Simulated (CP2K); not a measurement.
**S2 (sulfur dimer) at 3 levels**

We compute a comparison of 3 runs (UHF/STO-3G, UPade/SZV-MOLOPT-SR-GTH, UB3LYP/6-31G*) of S2 (sulfur dimer). 

The results are computed with CP2K 2026.2.

12 further runs of the same task are left out: 9 that didn't finish, 3 set aside as unsound or not needed.

## (1) The system as given

The species is S2 (2 atoms), meant as a triplet with charge 0. SMILES: `S=S`. Geometry: the measured bond length.

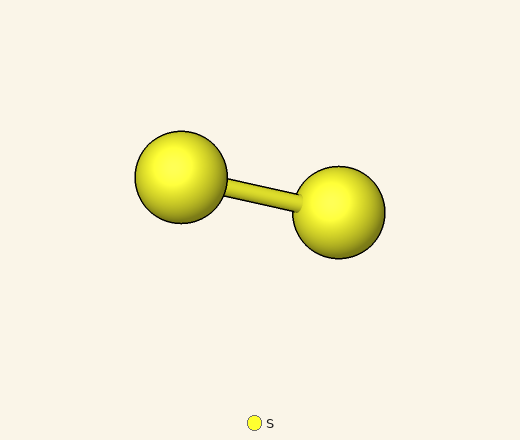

Viewed from a chosen angle; sulfur yellow.

## (2) The energy at UHF/STO-3G (run 1)

The input, mol.inp:

```
&FORCE_EVAL
   METHOD Quickstep
   &DFT
      BASIS_SET_FILE_NAME ./sto_3g.basis
      POTENTIAL_FILE_NAME POTENTIAL
      CHARGE 0
      MULTIPLICITY 3
      UKS T
      # Quickstep
      &QS
         METHOD GAPW
         EPS_DEFAULT 1.0E-10
      &END QS
      &MGRID
         CUTOFF 280
         REL_CUTOFF 50
         NGRIDS 4
      &END MGRID
      &POISSON
         PERIODIC NONE
         POISSON_SOLVER MULTIPOLE
      &END POISSON
      # SCF settings
      &SCF
         SCF_GUESS ATOMIC
         EPS_SCF 1.0E-06
         MAX_SCF 50
         &OT ON
            MINIMIZER DIIS
            PRECONDITIONER FULL_SINGLE_INVERSE
         &END OT
         &OUTER_SCF
            EPS_SCF 1.0E-06
            MAX_SCF 8
         &END OUTER_SCF
      &END SCF
      &XC
         &XC_FUNCTIONAL NONE
         &END XC_FUNCTIONAL
         # exact exchange
         &HF
            FRACTION 1
            &SCREENING
               EPS_SCHWARZ 1.0E-10
               SCREEN_ON_INITIAL_P F
            &END SCREENING
            &INTERACTION_POTENTIAL
               POTENTIAL_TYPE COULOMB
            &END INTERACTION_POTENTIAL
            &MEMORY
               MAX_MEMORY 1050
            &END MEMORY
         &END HF
      &END XC
      # extra output
      &PRINT
         &MOMENTS
            PERIODIC F
            REFERENCE COM
            MAX_MOMENT 1
         &END MOMENTS
         &MO_CUBES
            NLUMO 1
            NHOMO -1
            WRITE_CUBE F
         &END MO_CUBES
         &LOWDIN ON
         &END LOWDIN
         &HIRSHFELD OFF
         &END HIRSHFELD
      &END PRINT
   &END DFT
   # structure
   &SUBSYS
      # box in angstrom
      &CELL
         ABC [angstrom] 7 7 8.9
         PERIODIC NONE
      &END CELL
      &COORD
         UNIT bohr
         S      0.0000000     0.0000000     0.0000000
         S      0.0000000     0.0000000     3.5700706
      &END COORD
      &TOPOLOGY
         &CENTER_COORDINATES
         &END CENTER_COORDINATES
      &END TOPOLOGY
      &KIND S
         BASIS_SET STO-3G
         POTENTIAL ALL
         LEBEDEV_GRID 194
         RADIAL_GRID 100
      &END KIND
   &END SUBSYS
&END FORCE_EVAL

&GLOBAL
   PROJECT mol
   RUN_TYPE ENERGY
   PRINT_LEVEL MEDIUM
&END GLOBAL
```

The run is started by

```bash
$ OMP_NUM_THREADS=1 cp2k.psmp -i mol.inp -o mol.out
```

Output:

```text
CP2K| version string:                                       CP2K version 2026.2
[...]
 GLOBAL| Method name                                                        CP2K
[...]
 GLOBAL| Run type                                                         ENERGY
[...]
 DFT| Spin unrestricted (spin-polarized) Kohn-Sham calculation               UKS
 DFT| Multiplicity                                                             3
[...]
 DFT| Charge                                                                   0
[...]
 QS| Method:                                                                GAPW
[...]
 QS| Density cutoff [a.u.]:                                                140.0
[...]
 QS| Relative density cutoff [a.u.]:                                        25.0
[...]
                             - Atoms:                                          2
[...]
                             - Spherical basis functions:                     18
[...]
 Number of electrons:                                                         17
[...]
     1 OT DIIS     0.80E-01    0.2     1.05674086      -743.4781437311 -7.43E+02
[...]
     8 OT DIIS     0.80E-01    0.1     0.00000086      -786.3235860897 -1.04E-09
  *** SCF run converged in     8 steps ***
[...]
  Overlap energy of the core charge distribution:               0.00000013260235
  Self energy of the core charge distribution:               -343.88698425768007
  Core Hamiltonian energy:                                   -445.09755277035470
  Hartree energy:                                              52.71263034445143
  Exchange-correlation energy:                                  0.00000000000000
  Hartree-Fock Exchange energy:                               -50.49619829370110
[...]
                     Mulliken Population Analysis
 #  Atom  Element  Kind  Atomic population (alpha,beta) Net charge  Spin moment
       1     S        1         8.500003     7.499998    -0.000001     1.000005
       2     S        1         8.499997     7.500002     0.000001     0.999995
 # Total charge and spin       17.000000    15.000000    -0.000000     2.000000
[...]
  Dipole moment [Debye]
    X= -0.1507223E-05 Y= -0.1136882E-05 Z=  0.1026342E-04  Total=      0.0000104
[...]
 HOMO - LUMO gap [eV] :   12.705326
 ENERGY| Total FORCE_EVAL ( QS ) energy [hartree]           -786.323586089675246
[...]
```

Run time: 40 s. Hardware: 1 thread of Arm Neoverse V2, shared host; peak memory 0.31 GiB.

## (3) A single-point energy at UPade/SZV-MOLOPT-SR-GTH (core potential) (run 2)

The input, molecule.xyz:

```xyz
2

S      0.000000     0.000000     0.000000
S      0.000000     0.000000     1.889200
```

The input, mol.inp:

```
&GLOBAL
 PROJECT_NAME mol
 RUN_TYPE ENERGY
 PRINT_LEVEL MEDIUM
&END GLOBAL

&FORCE_EVAL
 METHOD Quickstep
 &DFT
  BASIS_SET_FILE_NAME BASIS_MOLOPT
  POTENTIAL_FILE_NAME GTH_POTENTIALS
  CHARGE 0
  MULTIPLICITY 3
  UNRESTRICTED_KOHN_SHAM T
  ! Quickstep
  &QS
   METHOD GPW
   EPS_DEFAULT 1.0E-10
  &END QS
  &MGRID
   CUTOFF 400
   REL_CUTOFF 50
   NGRIDS 4
  &END MGRID
  ! cluster boundary conditions
  &POISSON
   PERIODIC NONE
   POISSON_SOLVER MULTIPOLE
  &END POISSON
  &SCF
   SCF_GUESS ATOMIC
   EPS_SCF 1.0E-06
   MAX_SCF 50
   &OT ON
    MINIMIZER DIIS
    PRECONDITIONER FULL_ALL
   &END OT
   &OUTER_SCF
    EPS_SCF 1.0E-06
    MAX_SCF 10
   &END OUTER_SCF
  &END SCF
  ! functional
  &XC
   &XC_FUNCTIONAL PADE
   &END XC_FUNCTIONAL
  &END XC
  ! extra output
  &PRINT
   &MOMENTS
    PERIODIC F
    REFERENCE COM
    MAX_MOMENT 1
   &END MOMENTS
   &MO_CUBES
    NLUMO 5
    NHOMO -1
    WRITE_CUBE F
   &END MO_CUBES
   &HIRSHFELD OFF
   &END HIRSHFELD
  &END PRINT
 &END DFT
 &SUBSYS
  ! box in angstrom
  &CELL
   ABC [angstrom] 7 7 8.9
   PERIODIC NONE
  &END CELL
  &TOPOLOGY
   COORD_FILE_NAME molecule.xyz
   COORD_FILE_FORMAT XYZ
   &CENTER_COORDINATES
   &END CENTER_COORDINATES
  &END TOPOLOGY
  &KIND S
   BASIS_SET SZV-MOLOPT-SR-GTH-q6
   POTENTIAL GTH-PADE-q6
  &END KIND
 &END SUBSYS
&END FORCE_EVAL
```

The run is started by

```bash
$ OMP_NUM_THREADS=1 cp2k.psmp -i mol.inp -o mol.out
```

Output:

```text
CP2K| version string:                                       CP2K version 2026.2
[...]
 GLOBAL| Method name                                                        CP2K
[...]
 GLOBAL| Run type                                                         ENERGY
[...]
 DFT| Spin unrestricted (spin-polarized) Kohn-Sham calculation               UKS
 DFT| Multiplicity                                                             3
[...]
 DFT| Charge                                                                   0
[...]
 FUNCTIONAL| PADE:
 QS| Method:                                                                 GPW
[...]
 QS| Density cutoff [a.u.]:                                                200.0
[...]
 QS| Relative density cutoff [a.u.]:                                        25.0
[...]
                             - Atoms:                                          2
[...]
                             - Spherical basis functions:                      8
[...]
 Number of electrons:                                                          7
[...]
     1 OT DIIS     0.15E+00    0.2     0.15034722       -19.8168099143 -1.98E+01
[...]
    13 OT DIIS     0.15E+00    0.3     0.00000098       -20.0812299258 -5.64E-11
  *** SCF run converged in    13 steps ***
[...]
  Overlap energy of the core charge distribution:               0.00000001864720
  Self energy of the core charge distribution:                -48.35910716123627
  Core Hamiltonian energy:                                     12.79076314621544
  Hartree energy:                                              20.20593010955884
  Exchange-correlation energy:                                 -4.71881603900942
  Total energy:                                               -20.08122992582420
[...]
                     Mulliken Population Analysis
 #  Atom  Element  Kind  Atomic population (alpha,beta) Net charge  Spin moment
       1     S        1         3.500001     2.499999    -0.000000     1.000002
       2     S        1         3.499999     2.500001     0.000000     0.999998
 # Total charge and spin        7.000000     5.000000     0.000000     2.000000
[...]
  Dipole moment [Debye]
    X= -0.2381314E-06 Y=  0.1369535E-05 Z= -0.6422329E-05  Total=      0.0000066
[...]
 HOMO - LUMO gap [eV] :    4.232683
 ENERGY| Total FORCE_EVAL ( QS ) energy [hartree]            -20.081229925824200
[...]
```

Run time: 4.2 s. Hardware: 1 thread of Arm Neoverse V2, shared host; peak memory 0.45 GiB.

## (4) The energy at UB3LYP/6-31G(d) (spherical functions) (run 3)

The input, job.inp:

```
&global
 project job
 run_type ENERGY
 print_level MEDIUM
&end global

&force_eval
 method QUICKSTEP
 &dft
  basis_set_file_name ./6_31gs.basis
  potential_file_name POTENTIAL
  multiplicity 3
  uks T
  &qs
   method GAPW
   eps_default 1.0E-10
  &end qs
  # real-space grids
  &mgrid
   cutoff 280
   rel_cutoff 50
   ngrids 4
  &end mgrid
  # no periodic images
  &poisson
   periodic NONE
   poisson_solver MULTIPOLE
  &end poisson
  &scf
   scf_guess ATOMIC
   eps_scf 1.0E-06
   max_scf 50
   &ot
    minimizer DIIS
    preconditioner FULL_ALL
   &end ot
   &outer_scf
    eps_scf 1.0E-06
    max_scf 10
   &end outer_scf
  &end scf
  # exchange and correlation
  &xc
   &xc_functional
    &hyb_gga_xc_b3lyp
    &end hyb_gga_xc_b3lyp
   &end xc_functional
   &hf
    fraction 0.2
    &screening
     eps_schwarz 1.0E-10
    &end screening
    &memory
     max_memory 1050
    &end memory
   &end hf
  &end xc
  # extra output
  &print
   &moments
    periodic F
    reference COM
    max_moment 1
   &end moments
   &mo_cubes
    nlumo 1
    nhomo -1
    write_cube F
   &end mo_cubes
   &lowdin ON
   &end lowdin
   &hirshfeld OFF
   &end hirshfeld
  &end print
 &end dft
 # atoms, cell and kinds
 &subsys
  &cell
   abc 7 7 8.9
   periodic NONE
  &end cell
  &coord
   UNIT bohr
   S      0.0000000     0.0000000     0.0000000
   S      0.0000000     0.0000000     3.5700706
  &end coord
  &topology
   &center_coordinates
   &end center_coordinates
  &end topology
  &kind S
   basis_set 6-31Gs
   potential ALL
   lebedev_grid 194
   radial_grid 100
  &end kind
 &end subsys
&end force_eval
```

The run is started by

```bash
$ OMP_NUM_THREADS=1 cp2k.psmp job.inp > job.out
```

Output:

```text
CP2K| version string:                                       CP2K version 2026.2
[...]
 GLOBAL| Method name                                                        CP2K
[...]
 GLOBAL| Run type                                                         ENERGY
[...]
 DFT| Spin unrestricted (spin-polarized) Kohn-Sham calculation               UKS
 DFT| Multiplicity                                                             3
[...]
 DFT| Charge                                                                   0
[...]
 FUNCTIONAL| HYB_GGA_XC_B3LYP:
[...]
 QS| Method:                                                                GAPW
[...]
 QS| Density cutoff [a.u.]:                                                140.0
[...]
 QS| Relative density cutoff [a.u.]:                                        25.0
[...]
                             - Atoms:                                          2
[...]
                             - Spherical basis functions:                     36
[...]
 Number of electrons:                                                         17
[...]
     1 OT DIIS     0.15E+00    1.5     0.32255491      -767.0425845244 -7.67E+02
[...]
    12 OT DIIS     0.15E+00    0.9     0.00000039      -796.3563406173 -7.93E-10
  *** SCF run converged in    12 steps ***
[...]
  Overlap energy of the core charge distribution:               0.00000013260235
  Self energy of the core charge distribution:               -343.88698425768007
  Core Hamiltonian energy:                                   -456.63747819016697
  Hartree energy:                                              51.44055300347725
  Exchange-correlation energy:                                 -4.51537891961688
  Hartree-Fock Exchange energy:                               -10.01019521169355
[...]
                     Mulliken Population Analysis
 #  Atom  Element  Kind  Atomic population (alpha,beta) Net charge  Spin moment
       1     S        1         8.500002     7.499999    -0.000001     1.000003
       2     S        1         8.499998     7.500001     0.000001     0.999997
 # Total charge and spin       17.000000    15.000000    -0.000000     2.000000
[...]
  Dipole moment [Debye]
    X=  0.3562505E-05 Y= -0.1184562E-06 Z=  0.9325191E-08  Total=      0.0000036
[...]
 HOMO - LUMO gap [eV] :    5.233135
 ENERGY| Total FORCE_EVAL ( QS ) energy [hartree]           -796.356340617307069
[...]
```

Run time: 60 s. Hardware: 1 thread of Arm Neoverse V2, shared host; peak memory 0.38 GiB.

## (5) All runs side by side

| run | level | core potential | scheme | energy (Eh) | dipole moment (D) | HOMO energy (eV) | LUMO energy (eV) | wall time |
| --- | --- | --- | --- | --- | --- | --- | --- | --- |
| 1 | UHF/STO-3G | none | GAPW | -786.323586 | 0.00 | -6.58 | 5.59 | 40 s |
| 2 | UPade/SZV-MOLOPT-SR-GTH (core potential) | GTH-PADE | GPW | -20.081230 | 0.00 | -1.15 | 0.16 | 4.2 s |
| 3 | UB3LYP/6-31G* (spherical functions) | none | GAPW | -796.356341 | 0.00 | -6.66 | -3.74 | 60 s |

## (6) Outcome

| quantity | value |
| --- | --- |
| run 3: total energy | -796.35634 Eh |
| run 3: dipole moment | 0.00 D |
| run 3: HOMO energy (highest over α and β) | -6.66 eV |
| run 3: LUMO energy (lowest over α and β) | -3.74 eV |
| run 3: ⟨S²⟩ | 2.005 |

Totals of different functionals can't be ranked against each other. Some runs of one species differ in core potentials or relativity; totals across that change don't compare. In runs 1, 2 the basis is minimal, so the values are rough. All runs together took 1.7 min, the longest 60 s.
